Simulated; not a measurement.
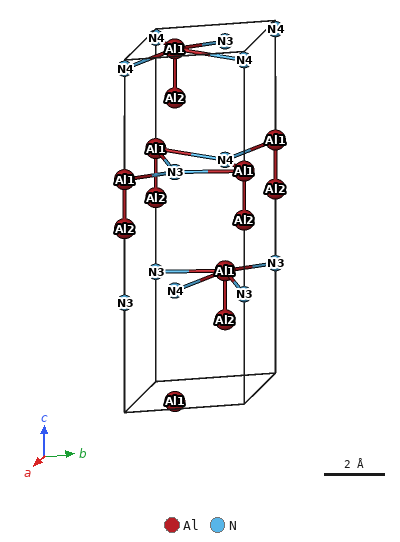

The structure as given in the input (ball-and-stick view of the cell 3 times as large as that of the calculation, set on its symmetry axes, seen slightly off an axis; atoms are numbered from 1 in the order of the input).

Single-point calculation, with input and output: AlN

System: AlN (4 atoms in the cell).
Method: DFT PBE, scalar-relativistic, plane waves, PAW, spin-polarised.

The structure was made by a generator, so it may or may not be a known phase. Figures and captions count atoms from 1; the log counts them from 0 in places.

### Output
```
Engine: dft, x86_64-unknown-linux-gnu
Pseudopotentials: kind: paw
Pseudopotential: Al, paw, valence charge 3, recommended cutoff 420 eV (normal), Al.paw
Pseudopotential: N, paw, valence charge 5, recommended cutoff 420 eV (normal), N.paw
Functional definition: PBE
  parameter kappa = 0.804
  parameter beta = 0.06672455060314922
  exchange = pbe_x(kappa = kappa, mu = beta*pi^2/3)
  correlation = pbe_c(beta = beta)
Crystal: 4 atoms, lattice volume = 61.306 Å³
Basis set: ecut = 420 eV, 1177 PW (Γ), exchange–correlation on 64×64×64 points (8 copies of the dense FFT grid, shifted against one another)
Bands: 13, of which v1, the nominal top of the filled ones, is band 8 counted from 1 (7 counted from 0)
Symmetry: 6 space group operations
Space group: R3m (ITA 160), of the structure as read, at distance tolerance 3.9e-5 Å
Magnetic group: BNS 160.65 (UNI 1295), of the structure as read, at distance tolerance 3.9e-5 Å
k-points: 32 of 216 (time reversal used)
Non-local potential: Al, projectors of the file, l = 0: 2, l = 1: 2, l = 2: 1
Non-local potential: N, projectors of the file, l = 0: 2, l = 1: 2, l = 2: 1
PAW form: soft (Blöchl's): semilocal exchange-correlation on the pseudo side does not see the compensation charge
PAW one-centre angular grid: Al, 110 points (default); XC on 64 Gauss nodes
PAW one-centre angular grid: N, 110 points (default); XC on 64 Gauss nodes
Initial density: superposition of atomic densities (chi_scale 0.1, normalization cell, long waves kept (reshape's long-wave potential 0.03 eV rms))
Starting moments: Σ|m| = 2 μB on 2 of 4 sites
Initial wavefunctions: pseudopotential atomic-orbital guess
Functional: x = pbe(κ = 0.804, μ = 0.2195149727645171), c = pbe(β = 0.06672455060314922)
SCF iter   1: F=—  HF=-1831.052790 eV  |F-HF|=—  |Δ(HF+E_count)|=         —  Δρ=2.67e-2 (↑2.60e-2 ↓2.67e-2)  dr2=2.08e0  dr2_m=9.83e-2  M=1.146 μB ∫|m|=1.408 μB  β_m=0.30  ethr=3.10e-3  ⟨swp⟩=6.0  Hψ=5462  notcnv=0
preconditioner: auto → Kerker (q_TF=auto, 2.181 Å⁻¹)  [metal: Δε(μ)=0.042 eV  Ē_g=8.384 eV  σ=0.100 eV  W_gap=0.23  n_scr=14 (ndim 8)  ℏωp=19.0 eV  f_vac=0.000  D(μ)=1.14/eV (n_scr^D=8)]
spin=Collinear: Kerker preconditioning applied to the charge; magnetization (m = ρ↑ − ρ↓) channel mixes plain (no charge-response kernel on spin).
SCF iter   2: F=—  HF=-1830.813218 eV  |F-HF|=—  |Δ(HF+E_count)|=   2.40e-1  Δρ=2.08e-2 (↑2.08e-2 ↓1.98e-2)  dr2=1.16e0  dr2_m=7.03e-2  M=1.075 μB ∫|m|=1.322 μB  β_m=0.30  ethr=3.10e-3  ⟨swp⟩=1.9  Hψ=1428  notcnv=0  defer=19
SCF iter   3: F=—  HF=-1830.500882 eV  |F-HF|=—  |Δ(HF+E_count)|=   3.12e-1  Δρ=1.14e-2 (↑1.14e-2 ↓1.02e-2)  dr2=3.34e-2  dr2_m=5.84e-2  M=0.970 μB ∫|m|=1.205 μB  β_m=0.30  ethr=3.10e-3  ⟨swp⟩=2.4  Hψ=1447  notcnv=0  defer=19
SCF iter   4: F=—  HF=-1830.519031 eV  |F-HF|=—  |Δ(HF+E_count)|=   1.81e-2  Δρ=9.93e-3 (↑9.93e-3 ↓8.62e-3)  dr2=1.88e-2  dr2_m=4.43e-2  M=0.902 μB ∫|m|=1.136 μB  β_m=0.30  ethr=2.09e-4  ⟨swp⟩=1.1  Hψ=1281  notcnv=0  defer=21
SCF iter   5: F=—  HF=-1830.531165 eV  |F-HF|=—  |Δ(HF+E_count)|=   1.21e-2  Δρ=7.89e-3 (↑7.02e-3 ↓7.89e-3)  dr2=2.97e-3  dr2_m=3.08e-2  M=0.853 μB ∫|m|=1.086 μB  β_m=0.30  ethr=1.17e-4  ⟨swp⟩=2.4  Hψ=1498  notcnv=0  defer=21
SCF iter   6: F=—  HF=-1830.541661 eV  |F-HF|=—  |Δ(HF+E_count)|=   1.05e-2  Δρ=6.70e-3 (↑6.42e-3 ↓6.70e-3)  dr2=7.21e-4  dr2_m=2.40e-2  M=0.805 μB ∫|m|=1.033 μB  β_m=0.30  ethr=1.86e-5  ⟨swp⟩=2.6  Hψ=1218  notcnv=0  defer=21
SCF iter   7: F=—  HF=-1830.549796 eV  |F-HF|=—  |Δ(HF+E_count)|=   8.13e-3  Δρ=5.93e-3 (↑5.93e-3 ↓5.47e-3)  dr2=3.19e-4  dr2_m=1.82e-2  M=0.770 μB ∫|m|=0.989 μB  β_m=0.30  ethr=4.50e-6  ⟨swp⟩=2.2  Hψ=1321  notcnv=0  defer=21
SCF iter   8: F=—  HF=-1830.555520 eV  |F-HF|=—  |Δ(HF+E_count)|=   5.72e-3  Δρ=4.94e-3 (↑4.94e-3 ↓4.87e-3)  dr2=8.86e-5  dr2_m=1.35e-2  M=0.745 μB ∫|m|=0.953 μB  β_m=0.30  ethr=1.99e-6  ⟨swp⟩=2.1  Hψ=1293  notcnv=0  defer=21
SCF iter   9: F=—  HF=-1830.559660 eV  |F-HF|=—  |Δ(HF+E_count)|=   4.14e-3  Δρ=4.18e-3 (↑4.12e-3 ↓4.18e-3)  dr2=3.52e-5  dr2_m=9.69e-3  M=0.729 μB ∫|m|=0.924 μB  β_m=0.30  ethr=5.54e-7  ⟨swp⟩=2.0  Hψ=1350  notcnv=0  defer=21
Mixer restart at iter 9: flushing history
spin-set hold released at iteration 9 (site moments contracting): the magnetisation degrees of freedom join the quasi-Newton model from the next iteration; the mixer history was flushed
SCF iter  10: F=—  HF=-1830.562584 eV  |F-HF|=—  |Δ(HF+E_count)|=   2.92e-3  Δρ=3.56e-3 (↑3.48e-3 ↓3.56e-3)  dr2=4.71e-5  dr2_m=6.95e-3  M=0.717 μB ∫|m|=0.900 μB  β_m=0.39  ethr=2.20e-7  ⟨swp⟩=2.1  Hψ=1370  notcnv=0  defer=21
SCF iter  11: F=—  HF=-1830.569049 eV  |F-HF|=—  |Δ(HF+E_count)|=   6.47e-3  Δρ=1.81e-3 (↑1.81e-3 ↓1.73e-3)  dr2=1.26e-4  dr2_m=1.72e-3  M=0.664 μB ∫|m|=0.808 μB  β_m=0.70  ethr=2.20e-7  ⟨swp⟩=3.4  Hψ=1857  notcnv=0  defer=21
SCF iter  12: F=—  HF=-1830.571866 eV  |F-HF|=—  |Δ(HF+E_count)|=   2.82e-3  Δρ=1.11e-3 (↑8.94e-4 ↓1.11e-3)  dr2=8.28e-4  dr2_m=4.06e-4  M=0.585 μB ∫|m|=0.696 μB  β_m=0.71  ethr=2.20e-7  ⟨swp⟩=3.4  Hψ=1913  notcnv=0  defer=21
SCF iter  13: F=—  HF=-1830.572285 eV  |F-HF|=—  |Δ(HF+E_count)|=   4.19e-4  Δρ=7.49e-4 (↑7.49e-4 ↓6.48e-4)  dr2=7.83e-5  dr2_m=2.45e-4  M=0.557 μB ∫|m|=0.655 μB  β_m=0.86  ethr=2.20e-7  ⟨swp⟩=2.6  Hψ=1462  notcnv=0  defer=21
SCF iter  14: F=—  HF=-1830.573081 eV  |F-HF|=—  |Δ(HF+E_count)|=   7.97e-4  Δρ=6.21e-4 (↑6.21e-4 ↓5.82e-4)  dr2=2.76e-4  dr2_m=1.66e-4  M=0.473 μB ∫|m|=0.548 μB  β_m=0.93  ethr=2.20e-7  ⟨swp⟩=3.7  Hψ=1877  notcnv=0  defer=21
SCF iter  15: F=—  HF=-1830.573431 eV  |F-HF|=—  |Δ(HF+E_count)|=   3.49e-4  Δρ=5.20e-4 (↑3.35e-4 ↓5.20e-4)  dr2=1.28e-4  dr2_m=8.05e-5  M=0.419 μB ∫|m|=0.482 μB  β_m=0.96  ethr=2.20e-7  ⟨swp⟩=2.9  Hψ=1649  notcnv=0  defer=21
SCF iter  16: F=—  HF=-1830.573651 eV  |F-HF|=—  |Δ(HF+E_count)|=   2.21e-4  Δρ=2.23e-4 (↑2.23e-4 ↓1.68e-4)  dr2=7.59e-6  dr2_m=1.88e-5  M=0.369 μB ∫|m|=0.426 μB  β_m=0.77  ethr=2.20e-7  ⟨swp⟩=2.8  Hψ=1510  notcnv=0  defer=21
SCF iter  17: F=—  HF=-1830.573722 eV  |F-HF|=—  |Δ(HF+E_count)|=   7.08e-5  Δρ=5.51e-5 (↑5.37e-5 ↓5.51e-5)  dr2=3.67e-6  dr2_m=1.05e-6  M=0.318 μB ∫|m|=0.366 μB  β_m=0.99  ethr=4.74e-8  ⟨swp⟩=3.5  Hψ=1917  notcnv=0  defer=21
SCF iter  18: F=—  HF=-1830.573725 eV  |F-HF|=—  |Δ(HF+E_count)|=   2.58e-6  Δρ=2.56e-5 (↑2.56e-5 ↓1.93e-5)  dr2=1.67e-7  dr2_m=2.12e-7  M=0.318 μB ∫|m|=0.367 μB  β_m=0.96  ethr=2.29e-8  ⟨swp⟩=2.0  Hψ=1344  notcnv=0  defer=21
SCF iter  19: F=—  HF=-1830.573726 eV  |F-HF|=—  |Δ(HF+E_count)|=   9.22e-7  Δρ=1.48e-5 (↑8.16e-6 ↓1.48e-5)  dr2=2.58e-7  dr2_m=3.94e-8  M=0.324 μB ∫|m|=0.374 μB  β_m=0.98  ethr=6.25e-10  ⟨swp⟩=7.6  Hψ=4640  notcnv=0
iter 20 did not close the SCF: its close was put off for a magnetic moment that had not settled (scf_convergence_deferred on its scf_iter line)
SCF iter  20: F=-1830.573726 eV  HF=-1830.573726 eV  |F-HF|=1.67e-8  |Δ(HF+E_count)|=   1.06e-8  Δρ=5.42e-6 (↑3.80e-6 ↓5.42e-6)  dr2=2.94e-8  dr2_m=8.66e-9  M=0.323 μB ∫|m|=0.373 μB  β_m=0.99  ethr=6.25e-10  ⟨swp⟩=2.1  Hψ=2847  notcnv=0
iter 21 did not close the SCF: its close was put off for a magnetic moment that had not settled (scf_convergence_deferred on its scf_iter line)
SCF iter  21: F=-1830.573726 eV  HF=-1830.573726 eV  |F-HF|=1.36e-9  |Δ(HF+E_count)|=   8.40e-9  Δρ=1.38e-6 (↑9.27e-7 ↓1.38e-6)  dr2=2.21e-9  dr2_m=2.69e-10  M=0.323 μB ∫|m|=0.373 μB  β_m=0.98  ethr=1.84e-10  ⟨swp⟩=1.7  Hψ=2567  notcnv=0
SCF iter  22: F=-1830.573726 eV  HF=-1830.573726 eV  |F-HF|=4.41e-10  |Δ(HF+E_count)|=  6.30e-10  Δρ=5.32e-7 (↑5.32e-7 ↓4.34e-7)  dr2=5.85e-10  dr2_m=4.22e-11  M=0.323 μB ∫|m|=0.373 μB  ethr=1.38e-11  ⟨swp⟩=1.0  Hψ=2390  notcnv=0
SCF 1 converged in 22 iterations: F = -1830.573726 eV  dr2 = 5.85e-10
  greatest PAW one-centre occupation: 0.847 electrons in one spin orbital (limit 2), on the N atom at site 3 (counted from 0), in its partial waves of l = 0
```

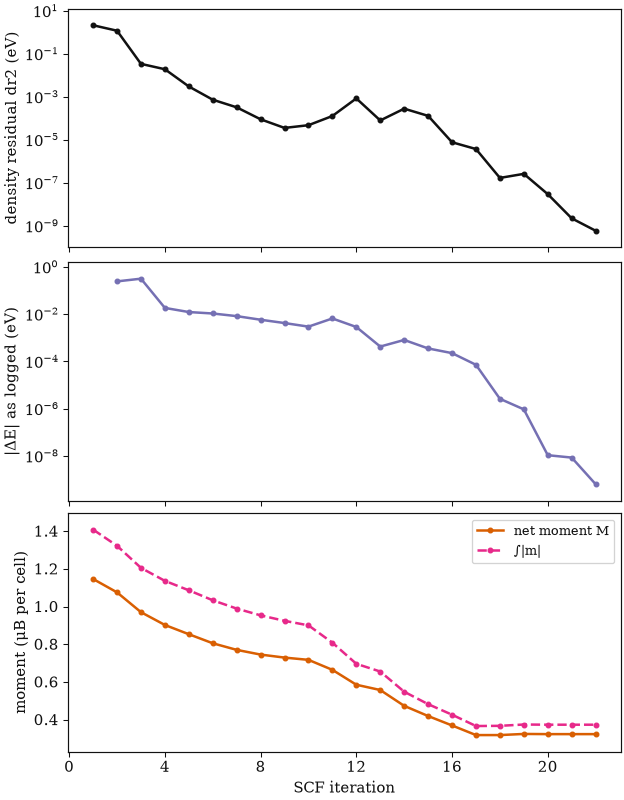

Convergence of the self-consistent field: density residual dr2, size of the energy change and magnetic moment against the SCF iteration. The residual falls unevenly and jumps up by a factor of two or more 3 times on the way down. The net moment goes from 1.1 to 0.3 μB per cell.

```
SCF converged after 22 iterations
Magnetization: 0.3231 μB (8.1616 up, 7.8384 down)
Absolute magnetization: 0.3735 μB (∫|ρ↑−ρ↓|, with the PAW one-centre terms)
Spin contamination: 0.0044 ħ² per cell (⟨S²⟩ above its minimum at these occupations)
Per-site moments (μB) at R_I (Å): [(-0.0006228823554907935, 0.7022442524921991), (0.0028210823782047964, 0.7022442524921991), (0.1393635310096623, 0.9918707496345166), (0.1652361529784572, 0.9918707496345166)]
Free energy (F): -1830.573726 eV
Harris-Foulkes:  -1830.573726 eV  (|F-HF|=4.41e-10)
Internal energy: -1830.557348 eV  (E = F + TS)
E sigma→0 (E₀):  -1830.565537 eV
Entropy (-TS):   -0.016378 eV (-4.094 meV/atom)
Fermi energy:    4.999855 eV
--- Per-component energies (eV) ---
  E_band       = -9.819953
  E_kinetic    = 284.705208
  E_local      = -541.411929  (includes V_loc(G=0)·N_el)
  E_nonlocal   = 119.568840
  E_hartree    = 185.846394
  E_xc         = -193.133432
  E_vxc        = -201.606420  (∫ρ·V_xc dr)
  E_paw        = -1187.007843  (= ΣΔE_a)
  E_vpaw       = -42.768630  (= ΣTr[D̂ρ^β])
  E_aug_tail   = 0.000151  (compensation charges beyond the density's cutoff)
  E_ewald      = -499.124736
  E_smearing   = -0.016378  (= −TS)
  E_closure    = 0.000000  (closes the sum)
  Σ components = -1830.573726   (vs F -1830.573726, Δ=0.00e0)
--- Forces (eV/Å), atoms counted from 1 ---
  atom   1  Al     0.00000000    -0.00000000   -20.36612159
  atom   2  Al    -0.00000000    -0.00000000    21.90158812
  atom   3  N      0.00000000     0.00000000    -1.89598900
  atom   4  N      0.00000000    -0.00000000     0.36052538
  max |Σ_I F_I| component: 2.91e-6 eV/Å
--- Stress (GPa, compression-positive) ---
      -20.644114       0.000000       0.000000
        0.000000     -20.644114      -0.000000
        0.000000      -0.000000      76.091024
  P = ⅓ Tr σ = 11.6009 GPa (116.009 kbar)
--- Band table (eV; the first three rows and the last of 64) ---
  k-point 0 ↑: bands = ["-10.1309", "-6.1952", "0.0479", "1.5166", "1.5166", "1.5596", "3.0174", "3.0174", "4.6710", "5.8419", "8.2435", "8.9181", "8.9181"]
  k-point 1 ↑: bands = ["-9.9281", "-6.4962", "-0.5073", "0.9876", "1.3300", "1.9188", "3.8084", "3.8139", "4.5724", "6.0700", "7.2585", "8.4319", "9.5720"]
  k-point 2 ↑: bands = ["-9.3742", "-7.2303", "-1.4477", "0.4059", "1.5891", "2.9196", "3.7852", "4.8257", "4.9953", "5.6819", "7.6443", "7.7270", "9.0671"]
  k-point 31 ↓: bands = ["-9.7392", "-5.9537", "-1.6194", "1.6856", "1.6856", "2.2960", "3.0001", "3.0001", "4.9763", "6.5621", "9.7267", "9.7267", "11.4550"]
--- Löwdin populations: 4 sites ---
  site symbol       q [e]    m [muB]
     0     Al      2.5260    -0.0170
     1     Al      2.3567    -0.0091
     2      N      5.4707     0.1569
     3      N      5.4638     0.1882
  spilling = 0.011427 (of n_electrons = 16.000000)
```

### File populations.tsv
```
# site	symbol	l	j	q_up	q_dn
# orbitals = lowdin
# n_electrons = 16.000000
# spilling = 0.011427
0	Al	0_3S	-	0.373513	0.381511
0	Al	1_3P	-	0.880972	0.890022
1	Al	0_3S	-	0.492765	0.482848
1	Al	1_3P	-	0.681018	0.700024
2	N	0_2S	-	0.912305	0.911760
2	N	1_2P	-	1.901509	1.745119
3	N	0_2S	-	0.917001	0.915687
3	N	1_2P	-	1.909009	1.722108
```

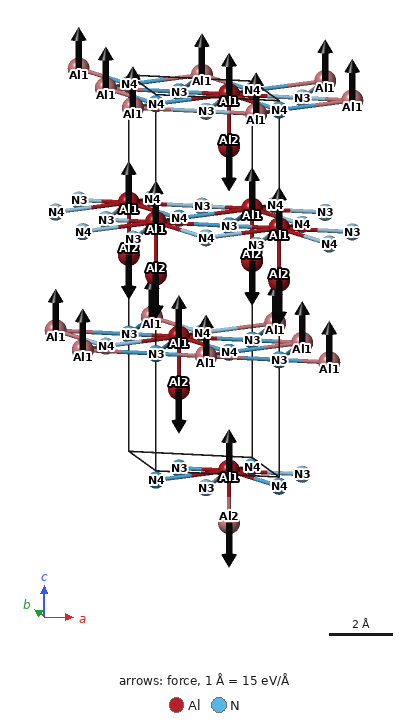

Forces on the atoms as black arrows (ball-and-stick view of the cell 3 times as large as that of the calculation, set on its symmetry axes, seen slightly off an axis; neighbours outside the cell are drawn fainter; atoms are numbered from 1 in the order of the input); the smallest are left out. The largest act on Al2 (21.90 eV/Å); Al1 (20.37 eV/Å). The geometry is not a stationary point of this energy.

This output came from the following input.

### The input
```yaml
crystal:
  lattice:
    - [2.0821799, 1.20214713, 4.08199629]
    - [-2.0821799, 1.20214713, 4.08199629]
    - [0.0, -2.40429426, 4.08199629]
  atoms:
    - { symbol: Al, position: [0.33915684, 0.33915684, 0.33915684] }
    - { symbol: Al, position: [0.47817463, 0.47817463, 0.47817463] }
    - { symbol: "N", position: [0.68844936, 0.68844936, 0.68844936], spin: 1.0 }
    - { symbol: "N", position: [0.02456202, 0.02456202, 0.02456202], spin: 1.0 }
basis:
  ecutwfc: 420
kpoints:
  mp_grid: { grid: [6, 6, 6] }
hamiltonian:
  xc: pbe
scf:
  occupations: { method: gaussian, width: 0.1 }
  lower_state_search: "off"
output:
  forces: true
  stress: true
  eigenvalues: true
  populations: true
magnetization:
  spin_polarized: true
```

Run as:
```bash
dft run input.yaml --threads 1 --pin off --max-ram 2560MiB --backend cpu --events-out ev --progress --plain --runs-dir out
```

### Key numbers

| quantity | value |
| --- | --- |
| outcome | converged |
| space group (tolerance 0.01 Å) | R3m (160) |
| electrons treated | 16 |
| free energy | −1830.5737 eV |
| Fermi energy | 5.000 eV |
| gap on the k-point mesh | none (metallic) |
| net moment of the cell | 0.32 μB |
| integrated absolute moment | 0.37 μB |
| pressure | 11.60 GPa |
| largest force (length of the vector) | 21.902 eV/Å |
| hardware | 1 thread of Intel Xeon @ 2.70GHz, 189 GiB of memory available, shared host |
| wall time | 22 s |
| peak memory | 0.38 GiB |
